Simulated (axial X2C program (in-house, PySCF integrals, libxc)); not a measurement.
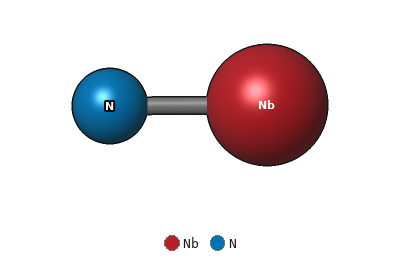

The molecule at the reference distance of 1.659 Å.

**NbN⁻: relativistic diatomic calculation**

NbN⁻, single determinant with Ω = 3/2. Computed at this level: B97-3, two-component X2C with atomic mean-field Coulomb and Gaunt terms, Nb dyall-av3z, N dyall-av3z (cores contracted) (axial X2C program (in-house, PySCF integrals, libxc)).

## Output
```
two-component X2C + atomic mean field  B97-3
basis functions 197  fitting functions 1046  grid points 5076
iter        total energy     max residual
   1      -3872.494792678     3.42e-02
   2      -3872.495258656     5.95e-03
   3      -3872.495502518     9.99e-03
   4      -3872.495565402     1.41e-03
   5      -3872.495579387     1.62e-03
   6      -3872.495583069     3.29e-04
   7      -3872.495584179     4.06e-04
   8      -3872.495584394     4.36e-05
   9      -3872.495584412     3.22e-05
  10      -3872.495584416     8.27e-06
converged
one-electron -5531.76668965  Coulomb 1696.01014013  exact exchange -33.46706997  xc functional -93.07131838  nuclear repulsion 91.54542467  atomic mean-field constant -1.74607122
```

## The points of the curve

```tsv
R (Å)	E (hartree)	dipole (D; origin at the first atom, positive when the second is positive)	highest filled (eV)	lowest empty (eV)
1.560	−3872.484215	0.19	0.33	1.73
1.609	−3872.492986	−0.36	0.28	1.72
1.659	−3872.495584	−0.88	0.23	1.71
1.717	−3872.492444	−1.45	0.17	1.70
1.775	−3872.484238	−1.97	0.12	1.70
```

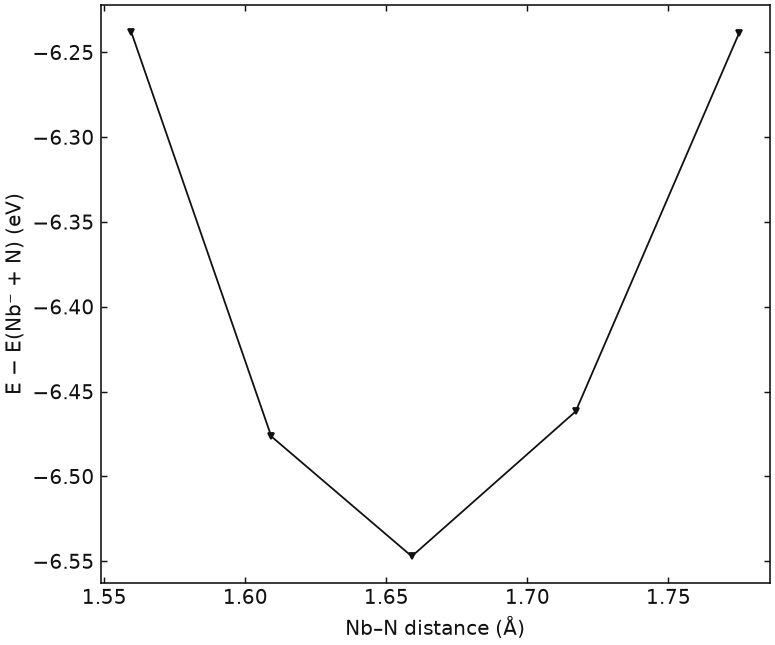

Energy at 5 bond lengths, for one set of occupations held fixed; the line joins the points. A polynomial of degree 3 through 5 points gives rₑ = 1.658 Å, ωₑ = 1098 cm⁻¹ and Bₑ = 0.5037 cm⁻¹. The minimum lies 6.55 eV below Nb⁻ + N, each computed as one determinant at the same level.

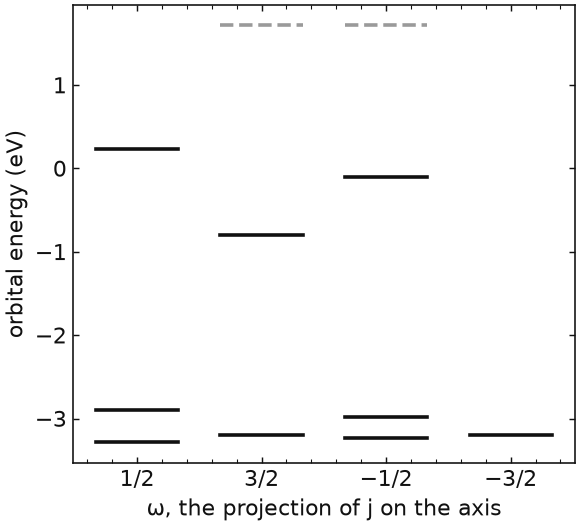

Orbital energies near the frontier at 1.66 Å, filled (solid) and empty (dashed). The highest filled spinor (1/2; 66 % Nb s, 14 % Nb p) lies at 0.23 eV, the lowest empty one (−1/2; 100 % Nb p) at 1.71 eV. A filled level above zero is held only by the finite basis .

## Input
```
{"zs": [41, 7], "q": -1, "bas": ["dyall-av3z", "dyall-av3z"], "levels": ["PBE0", "HF", "B97-3", "PW91"], "cc": false, "r0": 1.85, "npts": 10, "nst": 2, "ntry": 6}
```

The line is the task of a batch: nuclear charges, charge, bases, the levels to run, a first guess of the distance and further settings. This report covers B97-3 with spin-orbit coupling. The log is that of the reference distance 1.659 Å.

Launched within a batch (the task file carries these settings):
```bash
python <driver script> task.json out
```

## Summary

- outcome: converged; a filled level lies above zero
- bond length rₑ: 1.658 Å
- ωₑ: 1098 cm⁻¹
- energy at the minimum: −3872.49558 hartree
- depth below the fragments: 6.55 eV
- hardware: 1 thread of Arm Neoverse N1, 98 GiB of memory available, shared host
- wall time: 26 s
- peak memory: 0.4 GiB

## Remarks

The highest filled level (B97-3, up to 0.33 eV) lies above zero. That is common for anions, where the functional's self-interaction leaves the outer electrons unbound; only the finite basis holds them, so such levels depend on it. Caveats: 5 of the 10 points asked for were kept.
